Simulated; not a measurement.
# Dielectric response of NaI (001) films, part 4 of 5

Wanted: ε of rocksalt NaI (001) by finite fields on slabs, and the band edges against the vacuum where run.

Plane-wave DFT, PBE, built-in PAW (the session's first sound run).

So far, gap on the k-mesh (eV): step 2 (relaxation, 6 atoms, units 3) 3.77; step 12 (atoms held, 10 atoms, units 5, field 0.05 V/Å) 3.66; step 13 (single point, 10 atoms, units 5, field -0.05 V/Å) 3.66; step 15 (field on, atoms free, 10 atoms, units 5, field 0.05 V/Å) 3.70; step 16 (field on, atoms free, 10 atoms, units 5, field -0.05 V/Å) 3.70.

### 17. Response with the atoms relaxed, 10 atoms, units 5

This step: plane-wave DFT, PBE, built-in PAW; response to a field along the normal, atoms relaxed.

Local field over the applied field, running mean. From the potentials at -0.05 and 0.05 V/Å; running mean over 3.235 Å, taken twice. The local field over applied field by z:

```
z (Å)  local field over applied field
    4                           0.971
    5                           0.889
    6                           0.784
    7                           0.572
    8                           0.390
    9                           0.176
   10                          0.0891
   11                          0.0696
   12                          0.0676
   13                           0.101
   14                           0.118
   15                           0.139
   16                           0.140
   17                           0.119
   18                          0.0980
   19                          0.0613
   20                          0.0718
   21                          0.0946
   22                           0.187
   23                           0.395
   24                           0.585
   25                           0.798
   26                           0.896
```

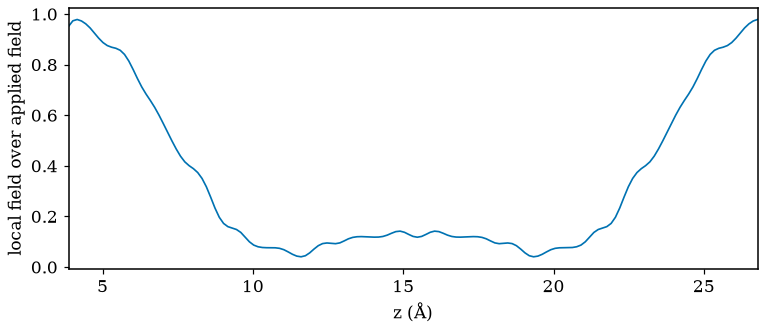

Local field over applied field, plotted against z.

The induced dipole is that of a conductor 15.16 Å thick.

### 18. Relaxation, 16 atoms, units 8

This step: plane-wave DFT, PBE, built-in PAW.

System of this step: NaI (001), 8 units. The cell holds 16 atoms: 8 Na and 8 I. Cell: a = 4.575 Å, b = 4.575 Å, c = 40.645 Å, α = 90.0°, β = 90.0°, γ = 90.0°. It derives from NaI (rocksalt NaI). Vacuum lies along c.

The next thickness, treated alike, so that differences show the interior and the faces cancel.

input.yaml

```yaml
crystal:
  lattice:
    - [4.57498087, 0.0, 0.0]
    - [0.0, 4.57498087, 0.0]
    - [0.0, 0.0, 40.645]
  atoms:
    - { symbol: Na, position: [0.5, 0.5, 0.2214294501] }
    - { symbol: I, position: [0.0, 0.0, 0.2214294501] }
    - { symbol: Na, position: [0.0, 0.0, 0.3010210358] }
    - { symbol: I, position: [0.5, 0.5, 0.3010210358] }
    - { symbol: Na, position: [0.5, 0.5, 0.3806126215] }
    - { symbol: I, position: [0.0, 0.0, 0.3806126215] }
    - { symbol: Na, position: [0.0, 0.0, 0.4602042072] }
    - { symbol: I, position: [0.5, 0.5, 0.4602042072] }
    - { symbol: Na, position: [0.5, 0.5, 0.5397957928] }
    - { symbol: I, position: [0.0, 0.0, 0.5397957928] }
    - { symbol: Na, position: [0.0, 0.0, 0.6193873785] }
    - { symbol: I, position: [0.5, 0.5, 0.6193873785] }
    - { symbol: Na, position: [0.5, 0.5, 0.6989789642] }
    - { symbol: I, position: [0.0, 0.0, 0.6989789642] }
    - { symbol: Na, position: [0.0, 0.0, 0.7785705499] }
    - { symbol: I, position: [0.5, 0.5, 0.7785705499] }
kpoints:
  mp_grid: { grid: [6, 6, 1] }
hamiltonian:
  xc: pbe
scf:
  occupations: { method: fixed }
  convergence: { dr2_threshold: 1.0e-09 }
efield:
  axis: 3
  dipole_correction: true
  ramp_position: 0.97
  ramp_width: 0.06
relax:
  f_tol: 0.003
  max_steps: 100
output:
  write_potential: true
  write_density: true
  volumetric_format: npy
```

Launch:

```console
$ dft run input.yaml --threads 4 --pin off --max-ram 12288MiB --backend cpu --events-out ev --progress --plain --runs-dir out
```

Numbers of over 12 decimals in the logs are rounded to 6 here.

The program printed:

```text
[...]
Crystal: 16 atoms, lattice volume = 850.718 Å³
Basis set: ecut = 420 eV, 16655 PW (Γ), exchange–correlation on 64×64×576 points (8 copies of the dense FFT grid, shifted against one another)
Bands: 125, of which v1, the nominal top of the filled ones, is band 104 counted from 1 (103 counted from 0)
Symmetry: 8 space group operations
k-points: 10 of 36
[...]
- { symbol: I, position: [0.5, 0.5, 0.459787] }
    - { symbol: Na, position: [0.5, 0.5, 0.540646] }
    - { symbol: I, position: [0, 0.0, 0.540213] }
    - { symbol: Na, position: [0, 0.0, 0.620455] }
    - { symbol: I, position: [0.5, 0.5, 0.621347] }
    - { symbol: Na, position: [0.5, 0.5, 0.703425] }
    - { symbol: I, position: [0, 0.0, 0.701051] }
    - { symbol: Na, position: [0, 0.0, 0.779091] }
    - { symbol: I, position: [0.5, 0.5, 0.784329] }
[key lines of the parts left out:]
SCF converged after 7 iterations
Free energy (F): -72014.847909 eV
Fermi energy:    -0.238168 eV
Dipole field:    D = 0.000000 V/Å  (p = 0.000001 e·Å, saw-weighted, corrected)
Work function:   Φ+ = 5.9764 eV   Φ− = 5.9764 eV
```

Run time: 2.1 min. Hardware: 4 threads of Arm Neoverse V2, shared host; peak memory 2.4 GiB.

Step by step:

```
step  energy less that of the first step (eV)  largest force component (eV/Å)
   1                                   0.0000                          0.1704
   2                                  -0.0327                          0.0509
   3                                  -0.0391                          0.0151
   4                                  -0.0397                          0.0048
   5                                  -0.0398                          0.0014
```

Forces are held to the 8 operations that the run works with; a distortion that breaks them can't arise in this run.

The atoms that moved most (Å):

```
atom     dx     dy      dz  length
  I2  0.000  0.000  -0.234   0.234
 I16  0.000  0.000   0.234   0.234
 Na3  0.000  0.000  -0.181   0.181
Na13  0.000  0.000   0.181   0.181
  I4  0.000  0.000  -0.084   0.084
 I14  0.000  0.000   0.084   0.084
 I12  0.000  0.000   0.080   0.080
  I6  0.000  0.000  -0.080   0.080
```

Running mean over 3.235 Å of the planar mean; the ramp of the sawtooth is left out. Electron's electrostatic potential energy less the highest filled level against z:

```
z (Å)  electron's electrostatic potential energy less the highest filled level (eV)
  5.0                                                                          5.96
  7.5                                                                          2.89
 10.0                                                                          1.28
 12.5                                                                          1.23
 15.0                                                                          1.28
 17.5                                                                          1.33
 20.0                                                                          1.37
 22.5                                                                          1.27
 25.0                                                                          1.27
 27.5                                                                          1.33
 30.0                                                                          1.14
 32.5                                                                          1.58
 35.0                                                                          5.91
```

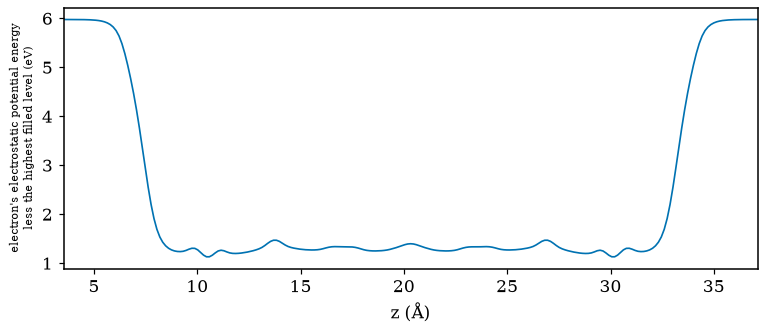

Electron's electrostatic potential energy less the highest filled level against z.

The relaxation took 5 steps and lowered the energy by 0.040 eV; the largest force on the free atoms ends at 0.0014 eV/Å.

The gap is 3.67 eV, with the valence edge 5.98 eV and the conduction edge 2.31 eV under the upper vacuum level.

### 19. Side by side

Times are for 4 threads of Arm Neoverse V2, shared host. Results by setting:

```
no.  units  gap by band count (eV)  ionisation energy, upper face (eV)  electron affinity, upper face (eV)     time  memory (GiB)
  1      3                   3.767                               6.018                               2.251     15 s          0.88
  2      5                   3.706                               6.001                               2.295     48 s           1.3
  3      8                   3.665                               5.976                               2.311  2.1 min           2.4
```

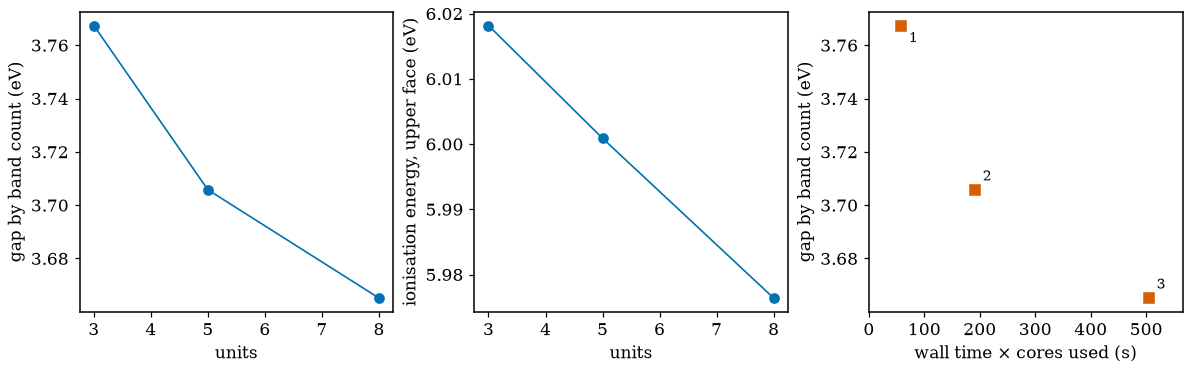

The series as plots; the last panel sets the first result against cost, with the runs numbered as in the table.

The valence density, planar mean (3) oscillates, so the rows of the table below give means over windows of 2.5 Å about each position, cut where the curve ends. Its maxima inside the range that stand out by 2 % of the span (Å: e/Å³): 9.0: 1.29, 12.2: 1.33, 15.5: 1.29. Its minima: 10.6: 0.0409, 13.9: 0.0409.

The runs together. The valence density, planar mean by z; means over each step:

```
z (Å)  3 (e/Å³)  5 (e/Å³)  8 (e/Å³)
  2.5         0         0         0
  5.0    1.7e-4    2.0e-4    2.4e-4
  7.5     0.148     0.170     0.199
 10.0     0.366     0.344     0.318
 12.5     0.478     0.476     0.475
 15.0     0.465     0.470     0.473
 17.5    0.0337     0.272     0.309
 20.0    3.9e-5     0.282     0.247
 22.5         0     0.467     0.467
```

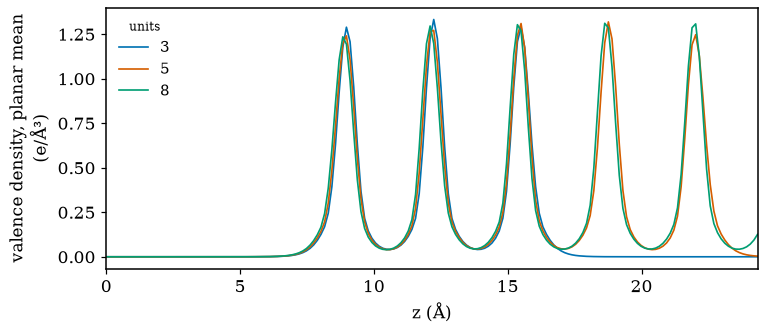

Valence density, planar mean against z.

### 20. Single point on the relaxed film, 16 atoms, units 8

The next thickness, treated alike, so that differences show the interior and the faces cancel.

input.yaml

```yaml
crystal:
  lattice:
    - [4.57498087, 0.0, 0.0]
    - [0.0, 4.57498087, 0.0]
    - [0.0, 0.0, 40.645]
  atoms:
    - { symbol: Na, position: [0.5, 0.5, 0.2209094787] }
    - { symbol: I, position: [0.0, 0.0, 0.2156713855] }
    - { symbol: Na, position: [0.0, 0.0, 0.2965748031] }
    - { symbol: I, position: [0.5, 0.5, 0.2989494375] }
    - { symbol: Na, position: [0.5, 0.5, 0.3795446213] }
    - { symbol: I, position: [0.0, 0.0, 0.3786530149] }
    - { symbol: Na, position: [0.0, 0.0, 0.4593543003] }
    - { symbol: I, position: [0.5, 0.5, 0.4597871993] }
    - { symbol: Na, position: [0.5, 0.5, 0.5406456841] }
    - { symbol: I, position: [0.0, 0.0, 0.5402128344] }
    - { symbol: Na, position: [0.0, 0.0, 0.6204553689] }
    - { symbol: I, position: [0.5, 0.5, 0.6213469985] }
    - { symbol: Na, position: [0.5, 0.5, 0.703425196] }
    - { symbol: I, position: [0.0, 0.0, 0.7010505514] }
    - { symbol: Na, position: [0.0, 0.0, 0.7790905195] }
    - { symbol: I, position: [0.5, 0.5, 0.7843286067] }
kpoints:
  mp_grid: { grid: [6, 6, 1] }
hamiltonian:
  xc: pbe
scf:
  occupations: { method: fixed }
  convergence: { dr2_threshold: 1.0e-09 }
efield:
  axis: 3
  dipole_correction: true
  ramp_position: 0.97
  ramp_width: 0.06
output:
  eigenvalues: true
  dos: { projected: true, e_range: [-7, 7] }
  write_potential: true
  write_density: true
  volumetric_format: npy
checkpoint:
  write: end8.run
  compress: false
  write_wavefunctions: false
```

The program printed:

```text
[...]
Crystal: 16 atoms, lattice volume = 850.718 Å³
Basis set: ecut = 420 eV, 16655 PW (Γ)
Bands: 125, of which v1, the nominal top of the filled ones, is band 104 counted from 1 (103 counted from 0)
Symmetry: 8 space group operations
k-points: 10 of 36
[...]
k-point 1: bands = [... 100 lower, -0.3252, -0.3095, -0.3031, -0.2549, 3.9967, 4.0766, 4.3329, 4.6660, ... 17 higher]
  k-point 2: bands = [... 100 lower, -0.4137, -0.3680, -0.3390, -0.3214, 4.8534, 4.8736, 4.9435, 5.0192, ... 17 higher]
  k-point 9: bands = [... 100 lower, -0.9451, -0.9451, -0.6428, -0.6428, 4.3097, 4.3097, 4.5035, 4.5035, ... 17 higher]
[key lines of the parts left out:]
SCF converged after 8 iterations
Free energy (F): -72014.848134 eV
Fermi energy:    -0.237971 eV
Dipole field:    D = -0.000002 V/Å  (p = -0.000010 e·Å, saw-weighted, corrected)
Work function:   Φ+ = 5.9761 eV   Φ− = 5.9760 eV
```

The job ended after 43 s (4 threads; peak memory 2.6 GiB; 2.8 min of CPU time).

Running mean over 3.235 Å of the planar mean; the ramp of the sawtooth is left out. The electron's electrostatic potential energy less the highest filled level by z:

(Unchanged from step 18.)

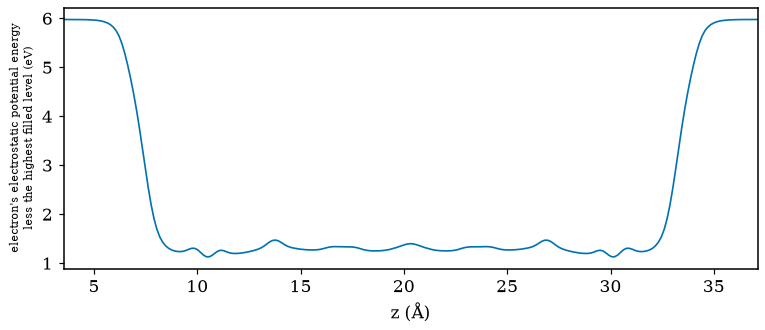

Electron's electrostatic potential energy less the highest filled level, plotted against z.

The gap is 3.67 eV, with the valence edge 5.98 eV and the conduction edge 2.31 eV under the upper vacuum level.

### 21. Single point, 16 atoms, units 8, field 0.05 V/Å

input.yaml, as its differences from that of step 20:

```diff
@@ -28,3 +28,3 @@
   occupations: { method: fixed }
-  convergence: { dr2_threshold: 1.0e-09 }
+  convergence: { dr2_threshold: 1.0e-10 }
 efield:
@@ -34,5 +34,4 @@
   ramp_width: 0.06
+  amplitude: 0.05
 output:
-  eigenvalues: true
-  dos: { projected: true, e_range: [-7, 7] }
   write_potential: true
@@ -40,5 +39 @@
   volumetric_format: npy
-checkpoint:
-  write: end8.run
-  compress: false
-  write_wavefunctions: false
```

The program printed:

```text
[...]
Crystal: 16 atoms, lattice volume = 850.718 Å³
Basis set: ecut = 420 eV, 16655 PW (Γ)
Bands: 125, of which v1, the nominal top of the filled ones, is band 104 counted from 1 (103 counted from 0)
Symmetry: 8 space group operations
k-points: 10 of 36
[...]
k-point 0: bands = [... 100 lower, -0.2814, -0.2473, -0.1643, -0.1643, 3.3584, 3.6341, 3.9720, 4.2993, ... 17 higher]
  k-point 1: bands = [... 100 lower, -0.3126, -0.2807, -0.2351, -0.1699, 3.8888, 4.1423, 4.3470, 4.6530, ... 17 higher]
  k-point 2: bands = [... 100 lower, -0.4015, -0.3691, -0.3024, -0.1840, 4.6963, 4.8732, 4.9694, 5.0479, ... 17 higher]
  k-point 9: bands = [... 100 lower, -0.9299, -0.8907, -0.8123, -0.4721, 4.1966, 4.3418, 4.5033, 4.5446, ... 17 higher]
[key lines of the parts left out:]
SCF converged after 12 iterations
Free energy (F): -72014.850841 eV
Fermi energy:    -0.164311 eV
Dipole field:    D = 0.023035 V/Å  (p = 0.108297 e·Å, saw-weighted, corrected)
```

It took 48 s on 4 threads; peak memory 2.5 GiB.

The dipole is 0.108 e·Å, and the gap on the mesh 3.523 eV.

### 22. Single point, 16 atoms, units 8, field -0.05 V/Å

input.yaml, as its differences from that of step 21:

```diff
@@ -34,3 +34,3 @@
   ramp_width: 0.06
-  amplitude: 0.05
+  amplitude: -0.05
 output:
```

The program printed:

```text
[...]
Crystal: 16 atoms, lattice volume = 850.718 Å³
Basis set: ecut = 420 eV, 16655 PW (Γ)
Bands: 125, of which v1, the nominal top of the filled ones, is band 104 counted from 1 (103 counted from 0)
Symmetry: 8 space group operations
k-points: 10 of 36
[...]
k-point 0: bands = [... 100 lower, -0.2814, -0.2473, -0.1643, -0.1643, 3.3584, 3.6341, 3.9720, 4.2993, ... 17 higher]
  k-point 1: bands = [... 100 lower, -0.3126, -0.2807, -0.2351, -0.1699, 3.8888, 4.1423, 4.3470, 4.6530, ... 17 higher]
  k-point 2: bands = [... 100 lower, -0.4015, -0.3691, -0.3024, -0.1840, 4.6963, 4.8732, 4.9694, 5.0479, ... 17 higher]
  k-point 9: bands = [... 100 lower, -0.9299, -0.8907, -0.8123, -0.4721, 4.1966, 4.3418, 4.5033, 4.5446, ... 17 higher]
[key lines of the parts left out:]
SCF converged after 12 iterations
Free energy (F): -72014.850842 eV
Fermi energy:    -0.164319 eV
Dipole field:    D = -0.023035 V/Å  (p = -0.108298 e·Å, saw-weighted, corrected)
```

Elapsed: 49 s, on 4 threads; peak memory 2.6 GiB.

The dipole is -0.108 e·Å, and the gap on the mesh 3.523 eV.

### 23. Response with the atoms held, 16 atoms, units 8

This step: plane-wave DFT, PBE, built-in PAW; response to a field along the normal, atoms held.

Local field over the applied field, running mean. From the potentials at -0.05 and 0.05 V/Å; running mean over 3.235 Å, taken twice. The local field over applied field by z:

```
z (Å)  local field over applied field
    4                           0.897
    6                           0.835
    8                           0.467
   10                           0.297
   12                           0.298
   14                           0.297
   16                           0.298
   18                           0.299
   20                           0.298
   22                           0.298
   24                           0.299
   26                           0.297
   28                           0.299
   30                           0.294
   32                           0.377
   34                           0.724
   36                           0.970
```

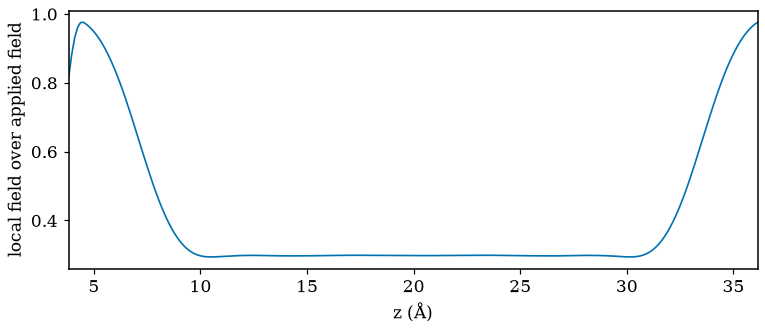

Local field over applied field, plotted against z.

The induced dipole is that of a conductor 18.73 Å thick.

### 24. Relaxing in the field, 16 atoms, units 8, field 0.05 V/Å

This step: plane-wave DFT, PBE, built-in PAW.

The same pair of relaxations in the field for this thickness.

input.yaml, as its differences from that of step 22:

```diff
@@ -34,3 +34,6 @@
   ramp_width: 0.06
-  amplitude: -0.05
+  amplitude: 0.05
+relax:
+  f_tol: 0.0006
+  max_steps: 70
 output:
```

The program printed:

```text
[...]
Crystal: 16 atoms, lattice volume = 850.718 Å³
Basis set: ecut = 420 eV, 16655 PW (Γ), exchange–correlation on 64×64×576 points (8 copies of the dense FFT grid, shifted against one another)
Bands: 125, of which v1, the nominal top of the filled ones, is band 104 counted from 1 (103 counted from 0)
Symmetry: 8 space group operations
k-points: 10 of 36
[...]
- { symbol: Na, position: [0, 0.0, 0.459474] }
    - { symbol: I, position: [0.5, 0.5, 0.459672] }
    - { symbol: Na, position: [0.5, 0.5, 0.540781] }
    - { symbol: I, position: [0, 0.0, 0.540103] }
    - { symbol: Na, position: [0, 0.0, 0.620640] }
    - { symbol: I, position: [0.5, 0.5, 0.621257] }
    - { symbol: Na, position: [0.5, 0.5, 0.703568] }
    - { symbol: I, position: [0, 0.0, 0.701034] }
    - { symbol: Na, position: [0, 0.0, 0.779306] }
    - { symbol: I, position: [0.5, 0.5, 0.784188] }
[key lines of the parts left out:]
SCF converged after 5 iterations
Free energy (F): -72014.851364 eV
Fermi energy:    -0.226775 eV
Dipole field:    D = 0.029362 V/Å  (p = 0.138040 e·Å, saw-weighted, corrected)
```

Run time: 1.9 min. Hardware: 4 threads; peak memory 2.3 GiB.

The relaxation took 5 steps and lowered the energy by 7.5e-4 eV; the largest force on the free atoms ends at 4.4e-5 eV/Å.

The dipole is 0.138 e·Å, and the gap on the mesh 3.640 eV.

### 25. Relaxing in the field, 16 atoms, units 8, field -0.05 V/Å

The opposite sign, again from the field-free geometry; the difference of the two cancels what relaxes without a field.

input.yaml, as its differences from that of step 24:

```diff
@@ -34,3 +34,3 @@
   ramp_width: 0.06
-  amplitude: 0.05
+  amplitude: -0.05
 relax:
```

The program printed:

```text
[...]
Crystal: 16 atoms, lattice volume = 850.718 Å³
Basis set: ecut = 420 eV, 16655 PW (Γ), exchange–correlation on 64×64×576 points (8 copies of the dense FFT grid, shifted against one another)
Bands: 125, of which v1, the nominal top of the filled ones, is band 104 counted from 1 (103 counted from 0)
Symmetry: 8 space group operations
k-points: 10 of 36
[...]
- { symbol: Na, position: [0, 0.0, 0.459219] }
    - { symbol: I, position: [0.5, 0.5, 0.459897] }
    - { symbol: Na, position: [0.5, 0.5, 0.540526] }
    - { symbol: I, position: [0, 0.0, 0.540328] }
    - { symbol: Na, position: [0, 0.0, 0.620376] }
    - { symbol: I, position: [0.5, 0.5, 0.621516] }
    - { symbol: Na, position: [0.5, 0.5, 0.703329] }
    - { symbol: I, position: [0, 0.0, 0.701191] }
    - { symbol: Na, position: [0, 0.0, 0.779015] }
    - { symbol: I, position: [0.5, 0.5, 0.784596] }
[key lines of the parts left out:]
SCF converged after 5 iterations
Free energy (F): -72014.851364 eV
Fermi energy:    -0.226777 eV
Dipole field:    D = -0.029361 V/Å  (p = -0.138038 e·Å, saw-weighted, corrected)
```

Wall time 2.1 min (4 threads); peak memory 2.4 GiB.

The relaxation took 5 steps and lowered the energy by 7.5e-4 eV; the largest force on the free atoms ends at 4.5e-5 eV/Å.

The dipole is -0.138 e·Å, and the gap on the mesh 3.640 eV.

### 26. Response with the atoms relaxed, 16 atoms, units 8

This step: plane-wave DFT, PBE, built-in PAW; response to a field along the normal, atoms relaxed.

Local field over the applied field, running mean. From the potentials at -0.05 and 0.05 V/Å; running mean over 3.235 Å, taken twice. The local field over applied field by z:

```
z (Å)  local field over applied field
    4                           0.912
    6                           0.766
    8                           0.390
   10                          0.0850
   12                          0.0646
   14                           0.127
   16                           0.117
   18                           0.102
   20                           0.116
   22                           0.107
   24                           0.105
   26                           0.138
   28                          0.0982
   30                          0.0732
   32                           0.253
   34                           0.637
   36                           0.927
```

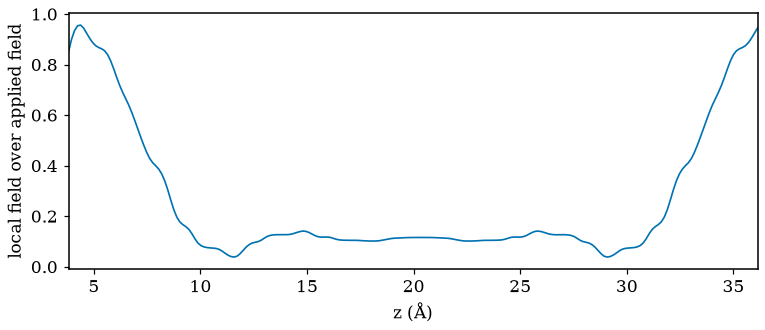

Local field over applied field, plotted against z.

The induced dipole is that of a conductor 23.87 Å thick.

[end of part 4 of 5]

[Logs are printed without paths, hosts, clocks, repeated set-up lines and the standing remarks that a program may print on its own settings, such as how far it seeks lower states.]

[Hosts, paths, dates, database ids (printed as entryN), source tags and the programs' standing remarks are cut or masked in the printed files.]

[Maps of the electrostatic potential energy from the program leave out the sawtooth potential of an applied field or a dipole correction, so their vacuum need not be flat; planar profiles and work functions include it.]
